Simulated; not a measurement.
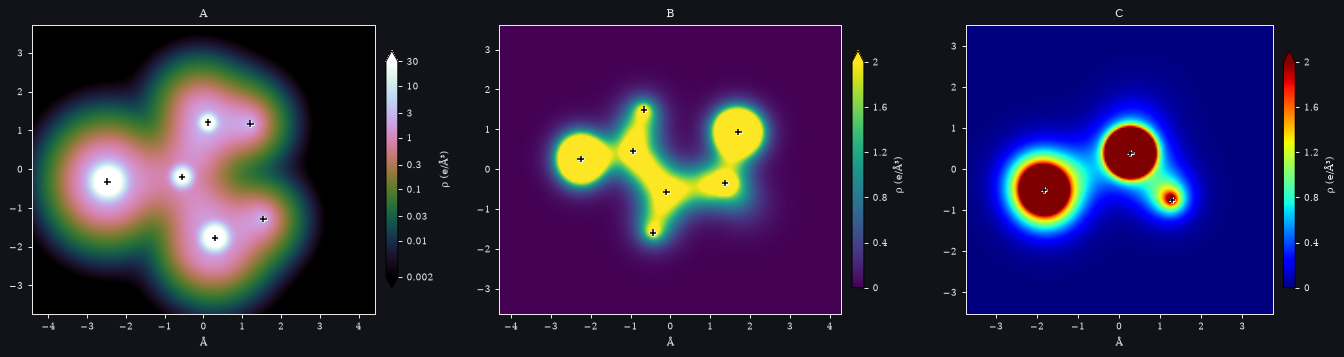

The electron density of 3 systems, each on a plane through atoms (crosses mark nuclei in the plane).

Method: RKS PBE0-D4/def2-TZVPP.

System 1: Br2GeH2 (SMILES [Br][GeH2][Br]), the plane of atoms Br3, Ge2 and H4. Geometry: PBE0-D4/def2-TZVP.

| atom | x (Å) | y (Å) | z (Å) |
| --- | --- | --- | --- |
| Br | -0.8329 | 0.4175 | 1.9587 |
| Ge | -0.1013 | 0.0078 | -0.1777 |
| Br | 2.0820 | -0.6957 | -0.1029 |
| H | -0.1514 | 1.3219 | -0.9582 |
| H | -0.9466 | -1.1251 | -0.7612 |

System 2: CH4BBrS (SMILES CB(S)Br), the plane of atoms B2, C1 and H5. Geometry: PBE0-D4/def2-TZVP.

```yaml
atoms:
  - { symbol: C, position_ang: [-0.1836, 0.8954, 0.0188] }
  - { symbol: B, position_ang: [-0.0208, -0.5888, -0.4190] }
  - { symbol: S, position_ang: [0.6726, -1.9082, 0.5631] }
  - { symbol: Br, position_ang: [-0.6046, -1.1198, -2.1804] }
  - { symbol: H, position_ang: [0.1739, 1.1013, 1.0289] }
  - { symbol: H, position_ang: [0.3501, 1.5484, -0.6792] }
  - { symbol: H, position_ang: [-1.2371, 1.1867, -0.0437] }
  - { symbol: H, position_ang: [0.9417, -1.1721, 1.6556] }
```

System 3: C3H2F4 (SMILES FC=CC(F)(F)F), the plane of atoms F1, C2 and C3. Geometry: PBE0-D4/def2-TZVP.

```xyz
9

F    -2.0375    1.5296   -0.2352
C    -1.2229    0.5496    0.1296
C     0.0049    0.4611   -0.3430
C     0.9190   -0.6362    0.0646
F     1.3141   -1.3583   -0.9940
F     0.3554   -1.4819    0.9360
F     2.0315   -0.1548    0.6378
H    -1.6742   -0.1385    0.8342
H     0.3982    1.1831   -1.0471
```

Question: Match each panel to its system.

Answer: Panel A is system 2, CH4BBrS: the plane holds C, B, S, Br and H. C–B (1.56 Å): the density is about 1.5 e/Å³ at the midpoint. Panel B is system 3, C3H2F4: the plane holds F, C and H. C–C (1.32 Å): ρ at the midpoint is about 2.5 e/Å³. Panel C is system 1, Br2GeH2: the plane holds Ge, Br and H. Ge–Br (2.30 Å): the density is about 0.71 e/Å³ at the midpoint.

Cost: 3 timed runs behind this (PBE0-D4/def2-TZVPP single point; inputs of 5 to 9 atoms) took 1.8 to 5.5 s of wall time each, on 2 to 4 threads of AMD EPYC 7R13 (where recorded). Launch command of the longest: `dft run in.yaml --threads 2 --pin off --events-out ev --progress --plain --max-ram 32768MiB --backend cpu`. Some hosts were shared, and the program was a development build.
